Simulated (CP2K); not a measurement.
## Inner-shell spectrum of fluoride dihydrate

Where do the core excitations of fluoride dihydrate lie (F K and O K edges), and which settings decide that?

Program: CP2K 2026.2. Level of theory: linear-response TDDFT with core-valence separation, all-electron GAPW. Results are calculated unless marked as measured.

**1. The starting structure**

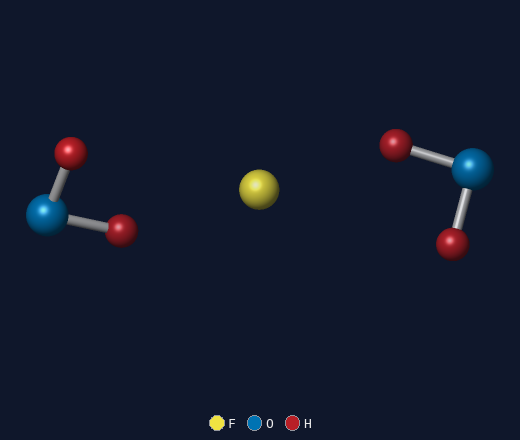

The cell as given, tilted (fluorine yellow, oxygen blue, hydrogen red).

Bond lengths: O2–H4 0.974 Å, O2–H5 1.001 Å, O3–H6 1.002 Å, O3–H7 0.974 Å. Angles: H4–O2–H5 92.6°, H6–O3–H7 92.6°.

**2. Relaxing the start structure**

The start structure is a rough guess, built from the bonding pattern.

run.inp

```
&GLOBAL
  PROJECT mol
  RUN_TYPE GEO_OPT
  PRINT_LEVEL LOW
  PREFERRED_DIAG_LIBRARY SCALAPACK
&END GLOBAL
&MOTION
  &GEO_OPT
    OPTIMIZER BFGS
    MAX_ITER 160
    MAX_FORCE 1.0E-3
    RMS_FORCE 6.0E-4
    MAX_DR 2.0E-2
    RMS_DR 1.0E-2
  &END GEO_OPT
&END MOTION
&FORCE_EVAL
  &DFT
    BASIS_SET_FILE_NAME BASIS_MOLOPT_UZH
    POTENTIAL_FILE_NAME POTENTIAL_UZH
    CHARGE -1
    &MGRID
      CUTOFF 320
      REL_CUTOFF 40
    &END MGRID
    &POISSON
      PERIODIC NONE
      PSOLVER WAVELET
    &END POISSON
    &SCF
      EPS_SCF 1.0E-6
      MAX_SCF 60
    &END SCF
    &XC
      &XC_FUNCTIONAL PBE
      &END XC_FUNCTIONAL
    &END XC
  &END DFT
  &SUBSYS
    &CELL
      ABC 12 12 12
      PERIODIC NONE
    &END CELL
    &TOPOLOGY
      &CENTER_COORDINATES
      &END CENTER_COORDINATES
    &END TOPOLOGY
    &COORD
      F    -0.013900    0.140300    0.003400
      O    -1.205500   -0.042300   -2.386900
      O     1.201600    0.081600    2.387900
      H    -1.771500   -0.434000   -1.697700
      H    -0.492200    0.201300   -1.727500
      H     0.451400    0.211700    1.737300
      H     1.830100   -0.158500    1.683500
    &END COORD
    &KIND F
      BASIS_SET TZV2P-MOLOPT-PBE-GTH-q7
      POTENTIAL GTH-PBE-q7
    &END KIND
    &KIND O
      BASIS_SET TZV2P-MOLOPT-PBE-GTH-q6
      POTENTIAL GTH-PBE-q6
    &END KIND
    &KIND H
      BASIS_SET TZV2P-MOLOPT-PBE-GTH-q1
      POTENTIAL GTH-PBE-q1
    &END KIND
  &END SUBSYS
&END FORCE_EVAL
```

Launch:

```console
$ OMP_NUM_THREADS=2 cp2k.psmp -i run.inp -o run.out
```

Numbers of over 12 decimals in the logs are rounded to 6 here.

What it wrote:

```text
 [... set-up and first SCF ...]
    13 DIIS/Diag.  0.15E-05    1.3     0.00000049       -58.7583965682 -7.68E-11
  *** SCF run converged in    13 steps ***
  Electronic density on regular grids:        -24.0000002475       -0.0000002475
  Core density on regular grids:               22.9999999994       -0.0000000006
  Total charge density on r-space grids:       -1.0000002481
  Total charge density g-space grids:          -1.0000002481
  Overlap energy of the core charge distribution:               5.19055e-08
[...]
Total charge density on r-space grids:       -0.9999983702
  Total charge density g-space grids:          -0.9999983702
  Overlap energy of the core charge distribution:               4.94998e-08
  Self energy of the core charge distribution:               -153.061826
  Core Hamiltonian energy:                                     44.050437
  Hartree energy:                                              63.593929
  Exchange-correlation energy:                                -13.354841
  Total energy:                                               -58.772301
 ENERGY| Total FORCE_EVAL ( QS ) energy [hartree]            -58.772301
```

It took 5.5 min on 2 threads of Arm Neoverse V2, shared host; peak memory 0.98 GiB.

The optimisation converged. Bond lengths (Å): O–H 0.969 to 1.037.

**3. F K edge, PBEh(45%), aug-cc-pVDZ**

These atoms are excited: F1 (takes 2 H bonds).

run.inp

```
&GLOBAL
  PROJECT mol
  RUN_TYPE ENERGY
  PRINT_LEVEL LOW
  PREFERRED_DIAG_LIBRARY SCALAPACK
&END GLOBAL
&FORCE_EVAL
  &DFT
    BASIS_SET_FILE_NAME EMSL_BASIS_SETS
    POTENTIAL_FILE_NAME POTENTIAL
    AUTO_BASIS RI_XAS MEDIUM
    CHARGE -1
    &MGRID
      CUTOFF 300
      REL_CUTOFF 50
      NGRIDS 5
    &END MGRID
    &QS
      METHOD GAPW
    &END QS
    &POISSON
      PERIODIC NONE
      PSOLVER WAVELET
    &END POISSON
    &SCF
      SCF_GUESS ATOMIC
      EPS_SCF 1.0E-07
      MAX_SCF 60
    &END SCF
    &XC
      &XC_FUNCTIONAL
        &HYB_GGA_XC_PBEH
          _BETA 0.45
        &END HYB_GGA_XC_PBEH
      &END XC_FUNCTIONAL
      &HF
        FRACTION 0.45
        &MEMORY
          MAX_MEMORY 4800
        &END MEMORY
      &END HF
    &END XC
    &XAS_TDP
      &DONOR_STATES
        DEFINE_EXCITED BY_INDEX
        ATOM_LIST 1
        STATE_TYPES 1s
        N_SEARCH 3
        LOCALIZE
      &END DONOR_STATES
      TAMM_DANCOFF T
      N_EXCITED 24
      GRID F 150 200
      &KERNEL
        RI_REGION 3
        &XC_FUNCTIONAL
          &HYB_GGA_XC_PBEH
            _BETA 0.45
          &END HYB_GGA_XC_PBEH
        &END XC_FUNCTIONAL
        &EXACT_EXCHANGE
          FRACTION 0.45
        &END EXACT_EXCHANGE
      &END KERNEL
    &END XAS_TDP
    &LOCALIZE
    &END LOCALIZE
  &END DFT
  &SUBSYS
    &CELL
      ABC 13 13 13
      PERIODIC NONE
    &END CELL
    &TOPOLOGY
      &CENTER_COORDINATES
      &END CENTER_COORDINATES
    &END TOPOLOGY
    &COORD
      F    -0.041755    0.297178    0.003375
      O    -1.113035   -0.060705   -2.223433
      O     1.115778    0.119078    2.226439
      H    -1.929263   -0.504465   -1.949379
      H    -0.639512    0.098194   -1.314149
      H     0.608401    0.198050    1.327605
      H     1.999386   -0.147331    1.929542
    &END COORD
    &KIND F
      BASIS_SET aug-cc-pVDZ
      POTENTIAL ALL
    &END KIND
    &KIND O
      BASIS_SET aug-cc-pVDZ
      POTENTIAL ALL
    &END KIND
    &KIND H
      BASIS_SET aug-cc-pVDZ
      POTENTIAL ALL
    &END KIND
  &END SUBSYS
&END FORCE_EVAL
```

What it wrote:

```text
[banner, memory and clock lines left out]
 [... set-up lines ...]
 [... banner ...]
 TOTAL NUMBERS AND MAXIMUM NUMBERS
  Total number of            - Atomic kinds:                                   3
                             - Atoms:                                          7
                             - Shell sets:                                    44
                             - Shells:                                        47
                             - Primitive Cartesian functions:                 79
                             - Cartesian basis functions:                    111
                             - Spherical basis functions:                    105
  Maximum angular momentum of the orbital basis functions:                     2
 SCF PARAMETERS         Density guess:                                    ATOMIC
                        max_scf:                                              60
                        max_scf_history:                                       0
                        max_diis:                                              4
                        eps_scf:                                        1.00E-07
                        eps_scf_history:                                0.00E+00
                        eps_diis:                                       1.00E-01
                        eps_eigval:                                     1.00E-05
                        level_shift [a.u.]:                             0.000000
                        Mixing method:                           DIRECT_P_MIXING
                        No outer SCF
 Extrapolation method: initial_guess
 Number of electrons:                                                         30
 Number of occupied orbitals:                                                 15
 Number of molecular orbitals:                                                15
 Number of orbital functions:                                                105
 Number of independent orbital functions:                                    105
 SCF WAVEFUNCTION OPTIMIZATION
  Step     Update method      Time    Convergence         Total energy    Change
     1 P_Mix/Diag. 0.40E+00    4.1     0.38336377      -257.1319055411 -2.57E+02
     2 P_Mix/Diag. 0.40E+00    1.8     0.24232466      -255.2487566329  1.88E+00
     3 P_Mix/Diag. 0.40E+00    1.8     0.15243857      -254.1535169341  1.10E+00
     4 P_Mix/Diag. 0.40E+00    1.8     0.09523492      -253.5096908460  6.44E-01
     5 DIIS/Diag.  0.50E-02    1.8     0.06223355      -253.1284506156  3.81E-01
     6 DIIS/Diag.  0.14E-02    1.7     0.00124503      -252.5643055838  5.64E-01
     7 DIIS/Diag.  0.15E-02    1.7     0.00083729      -252.5643068540 -1.27E-06
     8 DIIS/Diag.  0.69E-03    1.8     0.00030529      -252.5643082978 -1.44E-06
     9 DIIS/Diag.  0.85E-04    1.7     0.00002675      -252.5643088276 -5.30E-07
    10 DIIS/Diag.  0.27E-04    1.7     0.00000865      -252.5643088316 -3.98E-09
    11 DIIS/Diag.  0.14E-04    1.7     0.00000428      -252.5643088320 -4.03E-10
    12 DIIS/Diag.  0.83E-05    1.7     0.00000238      -252.5643088320 -2.85E-11
    13 DIIS/Diag.  0.45E-06    1.7     0.00000015      -252.5643088320 -1.28E-11
    14 DIIS/Diag.  0.17E-06    1.7     0.00000007      -252.5643088320  0.00E+00
  *** SCF run converged in    14 steps ***
  Electronic density on regular grids:        -23.1869444281        6.8130555719
  Core density on regular grids:               29.0000000000        0.0000000000
  Hard and soft densities (Lebedev):          -87.2032813088      -80.3902254698
  Total Rho_soft + Rho1_hard - Rho1_soft      -30.0000002671
  Total charge density (r-space):              -1.0000002671
  Total Rho_soft + Rho0_soft (g-space):        -1.0000004095
  Overlap energy of the core charge distribution:               8.2765e-08
  Self energy of the core charge distribution:               -256.025526
  Core Hamiltonian energy:                                    -15.549494
  Hartree energy:                                              64.006672
  Exchange-correlation energy:                                 -7.243077
  Hartree-Fock Exchange energy:                               -12.642299
  GAPW| Exc from hard and soft atomic rho1:                    -9.205420
  GAPW| local Eh = 1 center integrals:                        -15.905165
  Total energy:                                              -252.564309
  !===========================================================================!
  !                              XAS TDP                                      !
  !    Starting TDDFPT driven X-rays absorption spectroscopy calculations     !
  !===========================================================================!
  # Create and initialize the XAS_TDP environment
 LOCALIZE| The spread relative to a set of orbitals is computed
 LOCALIZE| Orbitals to be localized: Those with index between          1 and        3
 LOCALIZE| Spread defined by the Berry phase operator
 LOCALIZE| Optimal unitary transformation generated by Jacobi algorithm
  XAS_TDP| Reference calculation: Restricted Closed-Shell Kohn-Sham
  XAS_TDP| Tamm-Dancoff Approximation (TDA): On
  XAS_TDP| Transition Dipole Representation: VELOCITY
  XAS_TDP| EPS_PGF_XAS: 1.0E-05 (= EPS_PGF_ORB)
  XAS_TDP| EPS_FILTER: 1.0E-10
  XAS_TDP| Radial Grid(s) Info: Kind,  na,  nr
                                   F, 150, 200
  XAS_TDP| RI Region's Radius:  3.00 Ang
  XAS_TDP| XC Kernel Functional(s) used for the kernel:
 [... set-up lines ...]
  XAS_TDP| Exact Exchange Kernel: Yes
  EXACT_EXCHANGE| Scale: 0.450
  EXACT_EXCHANGE| Potential : Coulomb
  EXACT_EXCHANGE| EPS_SCREENING: 1.0E-08
  XAS_TDP| Overlap matrix occupation:  1.00
  # Localizing core orbitals for better identification
    Spread Functional     sum_in -w_i ln(|z_in|^2)    sum_in w_i(1-|z_in|^2)
                          sum_in w_i(1-|z_in|^2)/n
    Initial Spread (Berry) :                 0.1487493953        0.1486680220
                                             0.0495560073
    Localization by iterative Jacobi rotation
    Localization  for spin   1 converged in      1 iterations
    Spread Functional     sum_in -w_i ln(|z_in|^2)    sum_in w_i(1-|z_in|^2)
                          sum_in w_i(1-|z_in|^2)/n
    Total Spread (Berry) :                   0.1487399094        0.1486585471
                                             0.0495528490
  # Diagonalize localized MOs wrt the KS matrix in the subspace of each excited
    atom for better donor state identification.
  # Assign the relevant subset of the    3  lowest energy MOs to excited atoms
                    Associated    Associated        Distance to   MO spread (Ang^2)
  Spin  MO index    atom index     atom kind    MO center (Ang)   -w_i ln(|z_ij|^2)
     1         1             1             F          5.338E-06           1.170E-02
  # Integrating the xc kernel on the atomic grids ...
      Excited atom, natoms in RI_REGION:
                 1                    7
  # Computing the RI 3-center Coulomb integrals ...
  # Computing the RI 3-center Exchange integrals for batch    1(/   1) of 1 atoms of kind: F
  # Start of calculations for donor state of type 1s for atom   1 of kind F
    The following localized MO(s) have been associated with the donor state(s)
    based on the overlap with the components of a minimal STO basis:
                                             Spin   MO index     overlap(sum)
                                                1          1          0.99855
    The next best overlap for spin 1 is 0.00000 for MO with index    1
    Mulliken population analysis retricted to the associated MO(s) yields:
                                                  Spin  MO index     charge
                                                     1         1      0.999
    Calculations done:
    First singlet XAS excitation energy (eV):                678.720828
  !===========================================================================!
  !     End of TDDFPT driven X-rays absorption spectroscopy calculations      !
  !===========================================================================!
 ENERGY| Total FORCE_EVAL ( QS ) energy [hartree]           -252.564309
```

It took 32 s on 2 threads; peak memory 1.3 GiB; 50 s of CPU time.

105 basis functions. The leading line of an atom is its first one with 35 % of the strongest within 2.5 eV of its lowest line over the strength cut. The first lines with a strength over 0.0015, states within 0.01 eV together:

```
                atom  energy (eV)  states  strength, one atom
F1 (takes 2 H bonds)       680.08       1              0.0021
                           681.98       1              0.0068
                           682.42       1              0.0059
                           682.97       1              0.0021
                           683.79       1              0.0092
                           684.67       1              0.0042
                           684.78       1              0.0053
```

On this uncorrected scale the thresholds (GW2X ionisation energy less its shift, from the run below) lie at F1 676.7 eV; lines above them are discretised continuum.

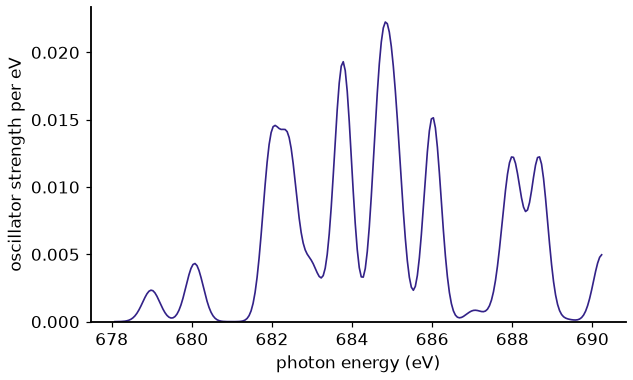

The F K spectrum of all atoms, Gaussian full width 0.5 eV.

**4. GW2X correction, F K edge**

Changed: GW2X switched on. The orbitals of the earlier run with this functional and basis are copied in, so most of the SCF is skipped.

run.inp, as its differences from that of step 3:

```diff
@@ -25,3 +25,3 @@
     &SCF
-      SCF_GUESS ATOMIC
+      SCF_GUESS RESTART
       EPS_SCF 1.0E-07
@@ -64,2 +64,4 @@
       &END KERNEL
+      &GW2X
+      &END GW2X
     &END XAS_TDP
```

What it wrote:

```text
 [... SCF ...]
 Total energy:                                              -252.564309
 [...]
  # Start of calculations for donor state of type 1s for atom   1 of kind F
    The following localized MO(s) have been associated with the donor state(s)
    based on the overlap with the components of a minimal STO basis:
                                             Spin   MO index     overlap(sum)
                                                1          1          0.99855
    The next best overlap for spin 1 is 0.00000 for MO with index    1
    Mulliken population analysis retricted to the associated MO(s) yields:
                                                  Spin  MO index     charge
                                                     1         1      0.999
    - GW2X correction for donor MO with spin  1 and MO index    1:
                             iteration                convergence (eV)
                                     1                       19.064217
                                     2                        5.619969
                                     3                        0.162261
                                     4                        0.000110
      Final GW2X shift for this donor MO (eV):   5.436244
    Calculations done:
    First singlet XAS excitation energy (eV):                684.157071
    Ionization potentials for XPS (GW2X):                    682.161045
  !===========================================================================!
  !     End of TDDFPT driven X-rays absorption spectroscopy calculations      !
  !===========================================================================!
 ENERGY| Total FORCE_EVAL ( QS ) energy [hartree]           -251.567512
```

Wall time 9.6 s (2 threads); peak memory 1.3 GiB.

The closing ENERGY line (-251.568 Ha) differs from the SCF total energy (-252.564 Ha); it is printed after the GW2X step and isn't used here.

Against PBEh(45%) in aug-cc-pVDZ, the leading line moves by +5.43 eV, to 687.41 eV.

```
atom  GW2X shift (eV)  core ionisation energy (eV)  leading line (eV)  term value (eV)
  F1             5.44                       682.16             687.41            -5.25
```

**5. O K edge, PBEh(45%), aug-cc-pVDZ**

These atoms are excited: O2 (bonded to 2 H, gives 1 H bond) and O3 (bonded to 2 H, gives 1 H bond).

run.inp, as its differences from that of step 4:

```diff
@@ -45,4 +45,4 @@
         DEFINE_EXCITED BY_INDEX
-        ATOM_LIST 1
-        STATE_TYPES 1s
+        ATOM_LIST 2 3
+        STATE_TYPES 1s 1s
         N_SEARCH 3
@@ -52,3 +52,3 @@
       N_EXCITED 24
-      GRID F 150 200
+      GRID O 150 200
       &KERNEL
@@ -64,4 +64,2 @@
       &END KERNEL
-      &GW2X
-      &END GW2X
     &END XAS_TDP
```

What it wrote:

```text
 [... SCF ...]
 Total energy:                                              -252.564309
 [...]
  # Start of calculations for donor state of type 1s for atom   2 of kind O
    The following localized MO(s) have been associated with the donor state(s)
    based on the overlap with the components of a minimal STO basis:
                                             Spin   MO index     overlap(sum)
                                                1          3          0.99778
[...]
Mulliken population analysis retricted to the associated MO(s) yields:
                                                  Spin  MO index     charge
                                                     1         2      0.998
    Calculations done:
    First singlet XAS excitation energy (eV):                528.321075
  !===========================================================================!
  !     End of TDDFPT driven X-rays absorption spectroscopy calculations      !
  !===========================================================================!
 ENERGY| Total FORCE_EVAL ( QS ) energy [hartree]           -252.564309
```

It took 11 s on 2 threads; peak memory 1.2 GiB; 17 s of CPU time.

105 basis functions. The leading line of an atom is its first one with 35 % of the strongest within 2.5 eV of its lowest line over the strength cut. The first lines with a strength over 0.0015, states within 0.01 eV together:

```
                              atom  energy (eV)  states  strength, one atom
O2 (bonded to 2 H, gives 1 H bond)       528.27       1              0.0105
                                         530.41       1              0.0021
                                         530.89       1              0.0061
                                         531.16       1              0.0149
                                         531.65       1              0.0158
                                         532.56       1              0.0056
                                         534.18       1              0.0039
O3 (bonded to 2 H, gives 1 H bond)       528.32       1              0.0107
                                         530.47       1              0.0021
                                         530.96       1              0.0070
                                         531.22       1              0.0139
                                         531.71       1              0.0158
                                         532.64       1              0.0055
                                         534.24       1              0.0049
```

On this uncorrected scale the thresholds (GW2X ionisation energy less its shift, from the run below) lie at O2 527.2 and O3 527.3 eV; lines above them are discretised continuum.

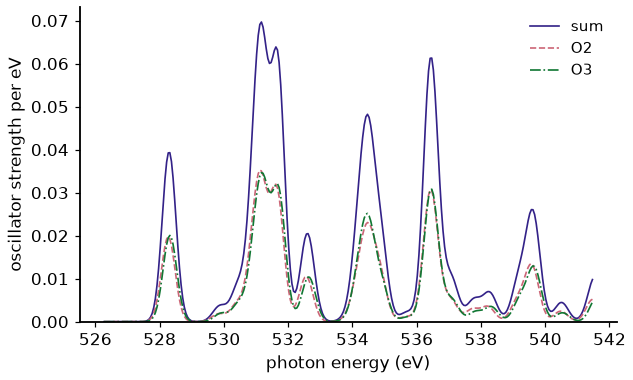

The O K spectrum of all atoms, Gaussian full width 0.5 eV.

(Continued in part 2 of 2.)

[Banner, clock and machine lines of the logs are left out without a mark of their own.]

[Logs are printed without paths, hosts, clocks, repeated set-up lines and the standing remarks that a program may print on its own settings, such as how far it seeks lower states.]

[Hosts, paths, dates, database ids (printed as entryN), source tags and the programs' standing remarks are cut or masked in the printed files.]
